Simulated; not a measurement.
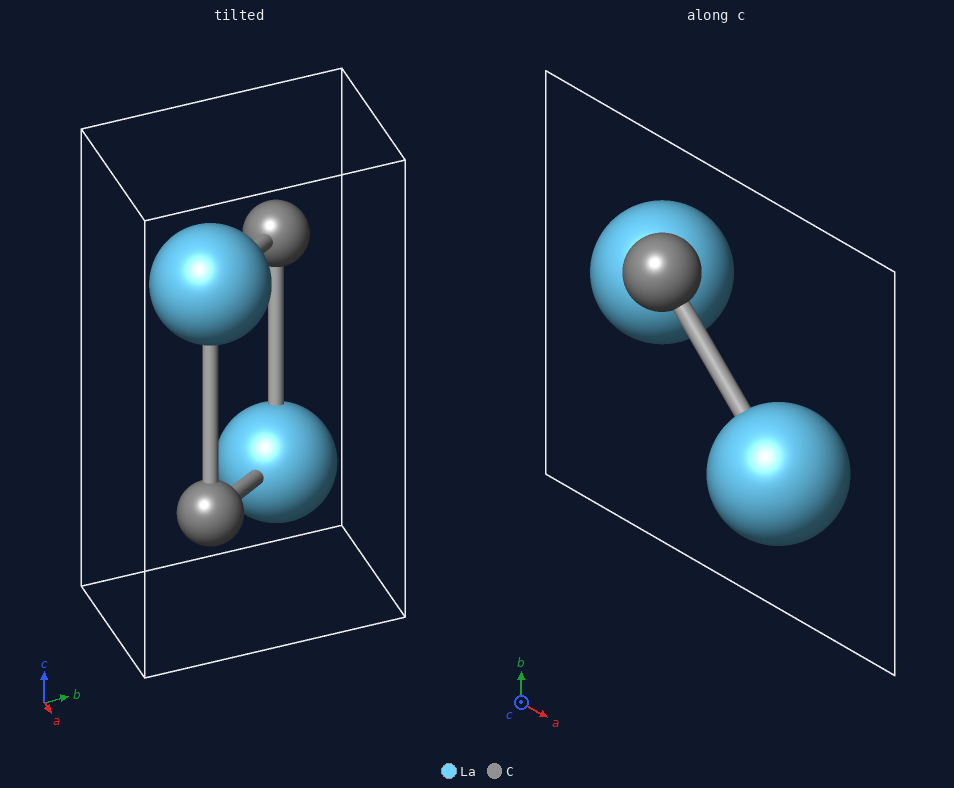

We look at a ball-and-stick model of the crystal slightly off an axis and along the c axis. Atoms at the boundary of the conventional unit cell (the box) are drawn once for each face, edge or corner they touch.

LaC, space group P6_3/mmc (No. 194), a = 4.246 Å, b = 4.246 Å, c = 5.876 Å, α = 90.00°, β = 90.00°, γ = 120.00°. Origin of the cell: a structure type filled with these elements by a generator (whether the compound takes this form wasn't checked). Earlier steps of the study, as a rule a relaxation of our own, may have changed the cell and positions, so they can lie some per cent off the listed ones. It was run through an electronic-structure code as a DFT input.

This one geometry was computed with an electronic-structure code (DFT, plane waves, PAW) at four levels of theory: PBEsol, PBE with spin-orbit coupling, r2SCAN and LDA.

### Which level gives the highest pressure at this volume, and what does that say about its equilibrium volume?

Highest: PBE with spin-orbit coupling (-0.1 GPa) and r2SCAN (-0.1 GPa), which points to the largest equilibrium volume. Lowest, with the smallest volume: LDA (-4.5 GPa). Levels within 0.5 GPa of each other can't be told apart.

### How does the band gap change with the level of theory?

All levels give a metal.

### Collect the results in a table.

| level | cutoff (eV) | k-mesh of the run's cell | gap (eV) | pressure (GPa) |
| --- | --- | --- | --- | --- |
| PBEsol | 420 | 10×10×6 | metal | -2.8 |
| PBE with spin-orbit coupling | 420 | 10×10×6 | metal | -0.1 |
| r2SCAN | 500 | 10×10×6 | metal | -0.1 |
| LDA | 420 | 10×10×6 | metal | -4.5 |

Gaps are taken on the k-mesh, the band path or extra points of each run.

Wall times with 4 atoms in the input: PBEsol single point, 4.6 s; LDA single point, 5.1 s; r2SCAN single point, 13 s; PBE single point with spin-orbit coupling, 38 s. They ran on 2 threads of Arm Neoverse V2. Launch command: `dft run input.yaml --threads 2 --pin off --max-ram 2662MiB --backend cpu --events-out ev --progress --plain --runs-dir out`. The times give a sense of scale, and aren't a controlled comparison. The hosts were shared, so the times are rough. The program was a development build.
